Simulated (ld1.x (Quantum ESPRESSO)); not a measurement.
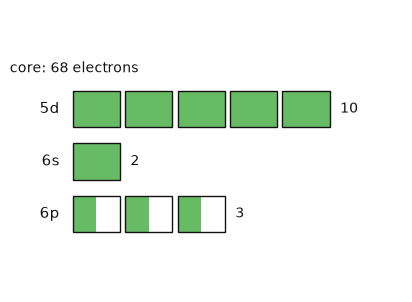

Figure 1. The valence shells of the reference configuration: a box for each of the 2l + 1 orbitals, shaded by the share of the shell that is filled, with the electron count at the right.

## Run report: Bi, pseudopotential generation

Bismuth (Bi, Z = 83), core [Xe] 4f14, reference valence 5d10 6s2 6p3, valence charge 15. Level asked for: ultrasoft potential, PBE, fully relativistic, made with ld1.x (Quantum ESPRESSO) 7.5.

Outcome:

- outcome: ended with an error
- hardware: 1 CPU thread, shared host

What went wrong:

The generator stopped with the message “chargeps: negative rho”. In words: the spherical valence density built from the smooth waves and the augmentation charge turned negative at some radius.

Input:
```
 &input
   title='Bi', zed=83., rel=2, dft='PBE', iswitch=3,
   config='[Xe] 4f14 5d10 6s2 6p3', rel_dist='average',
   nld=5, rlderiv=3.10, eminld=-4.0, emaxld=5.0, deld=0.02
 /
 &inputp
   pseudotype=3, tm=.true., lloc=-1, rcloc=2.70,
   nlcc=.true., new_core_ps=.true., rcore=1.10,
   which_augfun='PSQ', rmatch_augfun=1.30,
   file_pseudopw='Bi.UPF', file_wfcaegen='ae.wfc', file_wfcncgen='nc.wfc', file_beta='beta', file_chi='chi', file_wfcusgen='us.wfc'
 /
6
6S  1  0   2.00   0.00  1.40  1.55  0.0
6S  1  0   0.00   0.25  1.40  1.55  0.0
6P  2  1   3.00   0.00  2.55  2.85  0.0
6P  2  1   0.00   3.20  2.55  2.85  0.0
5D  3  2  10.00   0.00  1.60  1.95  0.0
5D  3  2   0.00  -1.40  1.60  1.95  0.0
 &test
   configts(1)='5d10 6s2 6p3'
 /
```

Run as:
```bash
ld1.x < Bi.in > Bi.out
```

Output:
```
     Program LD1 v.7.5
     --------------------------- All-electron run ----------------------------

     Bi
     dirac relativistic calculation

     atomic number is 83.00
     dft =PBE   lsd =0 sic =0 latt =0  beta=0.20 tr2=1.0E-14
     Exchange-correlation= PBE
                           (   1   4   3   4   0   0   0)
     mesh =1283 r(mesh) = 100.09897 a.u. xmin = -7.00 dx = 0.01250
     1 Ry =  13.60569312 eV, c = 137.03599908

     n l j   nl                  e(Ry)          e(Ha)          e(eV)
     Spin orbit split results
     1 0 0.5 1S 1( 2.00)     -6653.2749     -3326.6374    -90522.4159
     2 0 0.5 2S 1( 2.00)     -1194.2912      -597.1456    -16249.1596
     2 1 0.5 2P 1( 2.00)     -1147.2641      -573.6321    -15609.3238
     2 1 1.5 2P 1( 4.00)      -976.7325      -488.3663    -13289.1227
     3 0 0.5 3S 1( 2.00)      -288.2370      -144.1185     -3921.6640
     3 1 0.5 3P 1( 2.00)      -267.0313      -133.5156     -3633.1456
     3 1 1.5 3P 1( 4.00)      -228.8476      -114.4238     -3113.6298
     4 0 0.5 4S 1( 2.00)       -66.1485       -33.0743      -899.9965
     4 1 0.5 4P 1( 2.00)       -56.9338       -28.4669      -774.6231
     4 1 1.5 4P 1( 4.00)       -47.5242       -23.7621      -646.5991
     3 2 1.5 3D 1( 4.00)      -194.1892       -97.0946     -2642.0787
     3 2 2.5 3D 1( 6.00)      -186.0967       -93.0483     -2531.9745
     5 0 0.5 5S 1( 2.00)       -11.5544        -5.7772      -157.2051
     5 1 0.5 5P 1( 2.00)        -8.3633        -4.1816      -113.7881
     5 1 1.5 5P 1( 4.00)        -6.5520        -3.2760       -89.1448
     4 2 1.5 4D 1( 4.00)       -32.5632       -16.2816      -443.0454
     4 2 2.5 4D 1( 6.00)       -30.8075       -15.4038      -419.1578
     4 3 2.5 4F 1( 6.00)       -11.3949        -5.6974      -155.0352
     4 3 3.5 4F 1( 8.00)       -10.9914        -5.4957      -149.5455
     5 2 1.5 5D 1( 4.00)        -2.1122        -1.0561       -28.7383
     5 2 2.5 5D 1( 6.00)        -1.8920        -0.9460       -25.7422
     6 0 0.5 6S 1( 2.00)        -1.0581        -0.5290       -14.3956
     6 1 0.5 6P 1( 1.00)        -0.4401        -0.2200        -5.9877
     6 1 1.5 6P 1( 2.00)        -0.2989        -0.1495        -4.0669
     Averaged results
     1 0     1S 1( 2.00)     -6653.2749     -3326.6374    -90522.4159
     2 0     2S 1( 2.00)     -1194.2912      -597.1456    -16249.1596
     2 1     2P 1( 6.00)     -1033.5764      -516.7882    -14062.5230
     3 0     3S 1( 2.00)      -288.2370      -144.1185     -3921.6640
     3 1     3P 1( 6.00)      -241.5755      -120.7877     -3286.8017
     4 0     4S 1( 2.00)       -66.1485       -33.0743      -899.9965
     4 1     4P 1( 6.00)       -50.6607       -25.3303      -689.2738
     3 2     3D 1(10.00)      -189.3337       -94.6668     -2576.0161
     5 0     5S 1( 2.00)       -11.5544        -5.7772      -157.2051
     5 1     5P 1( 6.00)        -7.1558        -3.5779       -97.3592
     4 2     4D 1(10.00)       -31.5098       -15.7549      -428.7128
     4 3     4F 1(14.00)       -11.1643        -5.5822      -151.8982
     5 2     5D 1(10.00)        -1.9801        -0.9900       -26.9406
     6 0     6S 1( 2.00)        -1.0581        -0.5290       -14.3956
     6 1     6P 1( 3.00)        -0.3460        -0.1730        -4.7072

     final scf error:  3.4E-15 reached in  26 iterations

     Etot =  -43162.936804 Ry,  -21581.468402 Ha, -587261.672437 eV

     Ekin =   50495.709085 Ry,   25247.854543 Ha,  687029.121845 eV
     Encl = -109458.045722 Ry,  -54729.022861 Ha,-1489252.579932 eV
     Eh   =   16596.651679 Ry,    8298.325839 Ha,  225808.949611 eV
     Exc  =    -797.251846 Ry,    -398.625923 Ha,  -10847.163960 eV

     normalization and overlap integrals

     s(1S/1S) =  1.000000  <r> =   0.0158  <r2> =    0.0003  r(max) =   0.0096
     s(2S/2S) =  1.000000  <r> =   0.0658  <r2> =    0.0052  r(max) =   0.0561
     s(2P/2P) =  1.000000  <r> =   0.0539  <r2> =    0.0036  r(max) =   0.0415
     s(2P/2P) =  1.000000  <r> =   0.0629  <r2> =    0.0048  r(max) =   0.0489
     s(3S/3S) =  1.000000  <r> =   0.1710  <r2> =    0.0336  r(max) =   0.1582
     s(3P/3P) =  1.000000  <r> =   0.1615  <r2> =    0.0305  r(max) =   0.1486
     s(3P/3P) =  1.000000  <r> =   0.1780  <r2> =    0.0368  r(max) =   0.1643
     s(4S/4S) =  1.000000  <r> =   0.3768  <r2> =    0.1605  r(max) =   0.3565
     s(4P/4P) =  1.000000  <r> =   0.3777  <r2> =    0.1625  r(max) =   0.3521
     s(4P/4P) =  1.000000  <r> =   0.4124  <r2> =    0.1933  r(max) =   0.3843
     s(3D/3D) =  1.000000  <r> =   0.1545  <r2> =    0.0280  r(max) =   0.1279
     s(3D/3D) =  1.000000  <r> =   0.1595  <r2> =    0.0297  r(max) =   0.1312
     s(5S/5S) =  1.000000  <r> =   0.8317  <r2> =    0.7749  r(max) =   0.7739
     s(5P/5P) =  1.000000  <r> =   0.8855  <r2> =    0.8837  r(max) =   0.8034
     s(5P/5P) =  1.000000  <r> =   0.9751  <r2> =    1.0721  r(max) =   0.8879
     s(4D/4D) =  1.000000  <r> =   0.4161  <r2> =    0.2000  r(max) =   0.3748
     s(4D/4D) =  1.000000  <r> =   0.4271  <r2> =    0.2105  r(max) =   0.3843
     s(4F/4F) =  1.000000  <r> =   0.4381  <r2> =    0.2291  r(max) =   0.3391
     s(4F/4F) =  1.000000  <r> =   0.4442  <r2> =    0.2356  r(max) =   0.3434
     s(5D/5D) =  1.000000  <r> =   1.2108  <r2> =    1.6970  r(max) =   1.0188
     s(5D/5D) =  1.000000  <r> =   1.2548  <r2> =    1.8260  r(max) =   1.0446
     s(6S/6S) =  1.000000  <r> =   2.1764  <r2> =    5.3674  r(max) =   1.8798
     s(6P/6P) =  1.000000  <r> =   2.7510  <r2> =    8.7588  r(max) =   2.2393
     s(6P/6P) =  1.000000  <r> =   3.2038  <r2> =   11.9475  r(max) =   2.5694

     ------------------------ End of All-electron run ------------------------

     --------------------- Generating US pseudopotential ---------------------

      Generating local potential from pseudized AE potential:
      Matching radius rcloc =   2.7000

      Local pseudo, rcloc= 2.668 Estimated cut-off energy=     3.51 Ry

      Computing core charge for nlcc:

       r > 1.11 : true rho core
      Core charge pseudized with two Bessel functions
      Integrated core pseudo-charge :  16.92

     Fully relativistic calculation: |psi|^2

     Wfc 6S LC norm =  0.99988431 SC norm =  0.00011486 missing  0.00000082

     Wfc 6P LC norm =  0.99993028 SC norm =  0.00006948 missing  0.00000025

     Wfc 6P LC norm =  0.99994985 SC norm =  0.00004712 missing  0.00000303

     Wfc 5D LC norm =  0.99963713 SC norm =  0.00036286 missing  0.00000001

     Wfc 5D LC norm =  0.99966032 SC norm =  0.00033961 missing  0.00000006
      Wfc-us  6S rcutus= 1.539  Estimated cut-off energy=    49.96 Ry
      Wfc-us  6S rcutus= 1.539  Estimated cut-off energy=    17.89 Ry
      Wfc-us  6P rcutus= 2.875  Estimated cut-off energy=     9.51 Ry
      Wfc-us  6P rcutus= 2.875  Estimated cut-off energy=     9.26 Ry
      Wfc-us  6P rcutus= 2.875  Estimated cut-off energy=     8.37 Ry
      Wfc-us  6P rcutus= 2.875  Estimated cut-off energy=    19.32 Ry
      Wfc-us  5D rcutus= 1.927  Estimated cut-off energy=    32.63 Ry
      Wfc-us  5D rcutus= 1.927  Estimated cut-off energy=    32.46 Ry
      Wfc-us  5D rcutus= 1.927  Estimated cut-off energy=    44.62 Ry
      Wfc-us  5D rcutus= 1.927  Estimated cut-off energy=    38.48 Ry

     Q pseudized with Bessel functions
     Expected ecutrho=     234.5637 due to l1=  2   l2=  2

       Warning: n=1, l=0 expected 0 nodes, found 1
       Setting wfc to zero for this iteration
       (This warning will only be printed once per wavefunction)

 %%%%%%%%%%%%%%%%%%%%%%%%%%%%%%%%%%%%%%%%%%%%%%%%%%%%%%%%%%%%%%%%%%%%%%%%%%%%%%
     Error in routine chargeps (1):
     negative rho
 %%%%%%%%%%%%%%%%%%%%%%%%%%%%%%%%%%%%%%%%%%%%%%%%%%%%%%%%%%%%%%%%%%%%%%%%%%%%%%

     stopping ...
```

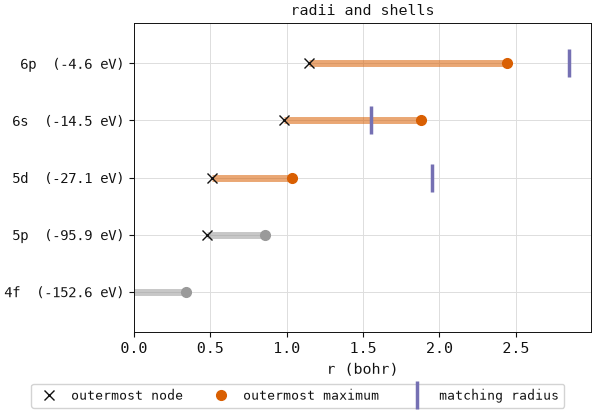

Figure 2. Outer shells of the all-electron reference atom: each bar runs from the outermost node (or the nucleus) to the outermost maximum of u(r); the tick is the radius chosen for the pseudo-wave. Shells without a tick have no pseudo-wave of their own. Levels, nodes and maxima are from ld1.x, scalar-relativistic.

- Radii against the shells: 5d: 1.95 bohr, outside the maximum; 6s: 1.55 bohr, between node and maximum; 6p: 2.85 bohr, outside the maximum.

The calculation behind this lasted 0.17 s of wall time on one thread (processor not recorded).
